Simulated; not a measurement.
C: single-point calculation

The run: single-point calculation of C (Fd-3m, 2 atoms in the cell). Method and program: DFT, PBE, all-electron LAPW, no spin polarisation.

Figures and captions count atoms from 1; the log counts them from 0 in places.

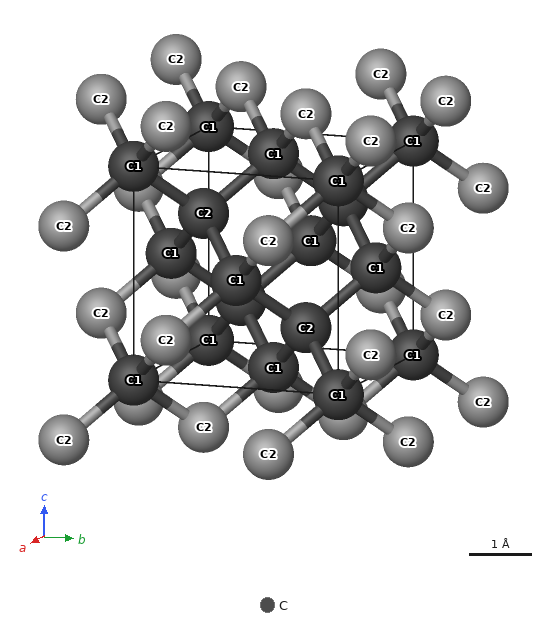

Fig. 1: The structure (ball-and-stick view of the cell 4 times as large as that of the calculation, set on its symmetry axes, seen slightly off an axis; neighbours outside the cell are drawn fainter; atoms are numbered from 1 in the order of the input). An atom can appear more than once, as a periodic image. Near neighbours in the periodic cell (some may lie outside the picture): C has 4 C at 1.55 Å.

Results in brief

| quantity | value |
| --- | --- |
| outcome | converged |
| space group (tolerance 0.01 Å) | Fd-3m (227) |
| electrons in bands (core shells apart) | 12 |
| free energy | −2073.4682 eV |
| Fermi energy | 15.624 eV |
| gap on the k-point mesh | 4.14 eV |
| pressure | −0.04 GPa |
| largest force (length of the vector) | under 0.001 eV/Å |
| hardware | 1 thread of Arm Neoverse V1, 24 GiB of memory available, shared host |
| wall time | 7.9 s |
| peak memory | 0.26 GiB |

Remarks

Settings chosen away from the usual ones: basis.xc_grid = 1, scf.occupations.method = "gaussian", scf.occupations.width = 0.005, scf.lower_state_search = "standard".

Input
```yaml
crystal:
  lattice:
    - [0.0, 1.7858083451, 1.7858083451]
    - [1.7858083451, 0.0, 1.7858083451]
    - [1.7858083451, 1.7858083451, 0.0]
  atoms:
    - { symbol: C, position: [0.0, 0.0, 0.0] }
    - { symbol: C, position: [0.25, 0.25, 0.25] }
kpoints:
  mp_grid: { grid: [13, 13, 13] }
  band_path:
    path:
      - [0.0, 0.0, 0.0]
      - [0.5, 0.0, 0.5]
      - [0.625, 0.25, 0.625]
      - [0.375, 0.375, 0.75]
      - [0.0, 0.0, 0.0]
      - [0.5, 0.5, 0.5]
      - [0.5, 0.25, 0.75]
      - [0.5, 0.0, 0.5]
    npoints: 14
scf:
  occupations: { method: gaussian, width: 0.005 }
  lower_state_search: standard
hamiltonian:
  xc: pbe
  pseudopotentials: { kind: all_electron, lapw: { basis_error: 0.0005 } }
output:
  forces: true
  stress: true
  eigenvalues: true
  populations: true
basis:
  xc_grid: 1
```

Launch command:
```bash
dft run input.yaml --threads 1 --pin off --max-ram 2048MiB --backend cpu --events-out ev --progress --plain --runs-dir out
```

Output
```
C: projections on atomic orbitals take those of the free atom 1s2 2s2 2p2, of charge +0.00 (hamiltonian.pseudopotentials.projection_atoms)
LAPW: plane waves up to 11.318 Å⁻¹, error target 5.0e-4 eV per atom; small_component_spin mean_spin; C in spheres of 0.773 Å, 6 of its electrons in bands, Dirac shells [] (how accurate: hamiltonian.pseudopotentials.lapw.basis_error, Limitations)
Engine: dft, aarch64-unknown-linux-gnu
Pseudopotentials: kind: all_electron
Pseudopotential: C, LAPW, valence charge 6, lapw/all_electron/scalar/gaussian/C, Koelling and Harmon's equation, gaussian nucleus
Functional definition: PBE
  parameter kappa = 0.804
  parameter beta = 0.06672455060314922
  exchange = pbe_x(kappa = kappa, mu = beta*pi^2/3)
  correlation = pbe_c(beta = beta)
Crystal: 2 atoms, lattice volume = 11.390 Å³
Basis set: ecut = 488.0788106632081 eV, 283 PW (Γ), exchange–correlation at level 1
Bands: 10, of which v1, the nominal top of the filled ones, is band 6 counted from 1 (5 counted from 0)
Symmetry: 48 space group operations
Space group: Fd-3m (ITA 227), of the structure as read, at distance tolerance 2.2e-5 Å
k-points: 84 of 2197
Non-local potential: C, projectors of the file, none
Initial density: superposition of atomic densities (chi_scale 0.1, normalization cell)
Initial wavefunctions: plane waves of lowest kinetic energy (no species holds an atomic orbital)
Functional: x = pbe(κ = 0.804, μ = 0.2195149727645171), c = pbe(β = 0.06672455060314922)
iter 1 solved again at ethr=1.22e-2 eV; its pass at ethr=1.00e-1 eV (dr2=1.46e0 eV) is discarded
SCF iter   1: F=—  HF=-2074.069700 eV  |F-HF|=—  |Δ(HF+E_count)|=         —  Δρ=1.34e-1  dr2=1.46e0  ethr=1.22e-2  ⟨swp⟩=2.0  Hψ=6206  notcnv=0
preconditioner: auto → none  [insulator: Δε(μ)=4.835 eV  Ē_g=19.559 eV  σ=0.005 eV  W_gap=1.00  n_scr=0 (ndim 8)  ℏωp=31.1 eV  f_vac=0.000  D(μ)=0.00/eV (n_scr^D=0)  ε∞_Penn≈3.5]
SCF iter   2: F=—  HF=-2073.531210 eV  |F-HF|=—  |Δ(HF+E_count)|=   5.38e-1  Δρ=5.36e-2  dr2=2.16e-1  ethr=1.22e-2  ⟨swp⟩=3.0  Hψ=2332  notcnv=0
iter 3 solved again at ethr=6.57e-6 eV; its pass at ethr=1.80e-3 eV (dr2=7.89e-4 eV) is discarded
SCF iter   3: F=—  HF=-2073.467715 eV  |F-HF|=—  |Δ(HF+E_count)|=   6.35e-2  Δρ=4.43e-3  dr2=7.80e-4  ethr=6.57e-6  ⟨swp⟩=2.6  Hψ=4727  notcnv=0
SCF iter   4: F=—  HF=-2073.468149 eV  |F-HF|=—  |Δ(HF+E_count)|=         —  Δρ=2.97e-4  dr2=2.61e-6  ethr=6.50e-6  ⟨swp⟩=2.7  Hψ=2276  notcnv=0
the basis was enlarged: its passes take 69.8 KiB over the memory plan, 1 of 1 planned eigensolver slots
SCF iter   5: F=-2073.468155 eV  HF=-2073.468155 eV  |F-HF|=6.44e-8  |Δ(HF+E_count)|=   6.13e-6  Δρ=3.00e-5  dr2=2.79e-8  ethr=2.18e-8  ⟨swp⟩=3.0  Hψ=2219  notcnv=0
SCF 1 converged in 5 iterations: F = -2073.468155 eV  dr2 = 2.79e-8
```

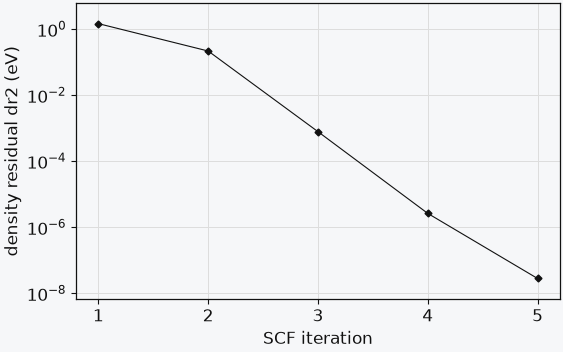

Fig. 2: Convergence of the self-consistent field: density residual dr2 against the SCF iteration. The residual falls at every step.

```
NSCF: frozen V_eff on 99 k-points
SCF converged after 5 iterations
Free energy (F): -2073.468155 eV
Harris-Foulkes:  -2073.468155 eV  (|F-HF|=6.44e-8)
Internal energy: -2073.468155 eV  (E = F + TS)
E sigma→0 (E₀):  -2073.468155 eV
Fermi energy:    15.623869 eV
--- Per-component energies (eV) ---
  E_band       = -972.127482
  E_kinetic    = 2065.827591
  E_xc         = -295.390760
  E_electrostatic = -3843.904986  (all electrons and nuclei)
  E_smearing   = -0.000000  (= −TS)
  E_closure    = 0.000000  (closes the sum)
  E_atoms      = -2055.265647  (free atoms, spherical and without spin; not in F)
  Σ components = -2073.468155   (vs F -2073.468155, Δ=0.00e0)
  Basis errors (estimates in eV, not in F): energy 3.2e-4 per atom: plane waves 3.0e-4 (2.0e-4 summed), levels above the bands 0.0e0, relativity 1.0e-8, radial functions 1.8e-5, core shells 0.0e0; eigenvalues (radial functions only) 1.0e-6; not estimated: angular momenta, meshes, grids; target (lapw.basis_error) 5.0e-4; muffin-tin radii C 0.773 Å
--- Forces (eV/Å), atoms counted from 1 ---
  atom   1  C      0.00000000    -0.00000000     0.00000000
  atom   2  C      0.00000000    -0.00000000     0.00000000
  max |Σ_I F_I| component: 1.48e-16 eV/Å
--- Stress (GPa, compression-positive) ---
       -0.036023      -0.000000      -0.000000
       -0.000000      -0.036023       0.000000
       -0.000000       0.000000      -0.036023
  P = ⅓ Tr σ = -0.0360 GPa (-0.360 kbar)
--- Band table (eV; the first three rows and the last of 84) ---
  k-point 0: bands = ["-252.2533", "-252.2418", "-7.8616", "13.5531", "13.5531", "13.5531", "19.1418", "19.1418", "19.1418", "26.7976"]
  k-point 1: bands = ["-252.2532", "-252.2419", "-7.6983", "12.4927", "13.2762", "13.2762", "19.5048", "19.5048", "19.7647", "26.9406"]
  k-point 2: bands = ["-252.2529", "-252.2423", "-7.2101", "10.2326", "12.6508", "12.6508", "20.3280", "20.3280", "20.7792", "27.3568"]
  k-point 83: bands = ["-252.2481", "-252.2471", "0.8045", "2.2499", "4.9457", "5.9218", "23.7371", "23.8128", "25.5949", "26.8987"]
--- Löwdin populations: 2 sites ---
  site symbol       q [e]
     0      C      5.9849
     1      C      5.9849
  spilling = 0.002525 (of n_electrons = 12.000000)
```

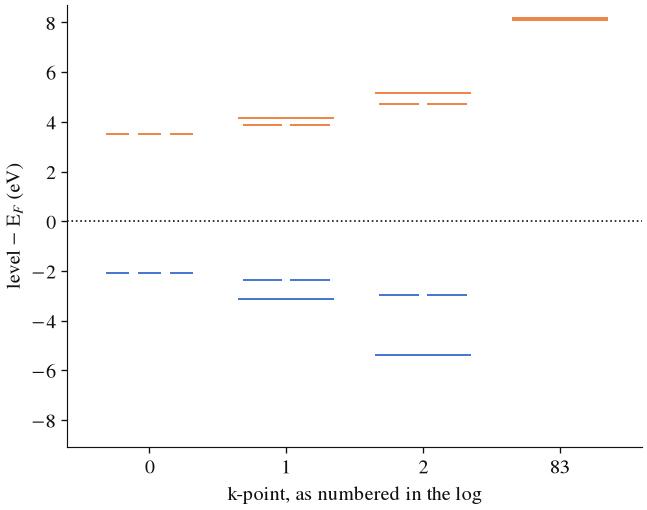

Fig. 3: Kohn–Sham levels near the Fermi level (dotted) at the few k-points that the log prints; levels within 0.02 eV of each other stand side by side. Among these points the highest filled and lowest empty levels are 5.59 eV apart; the gap on the full mesh, 4.14 eV, has an edge at a point that isn't printed.
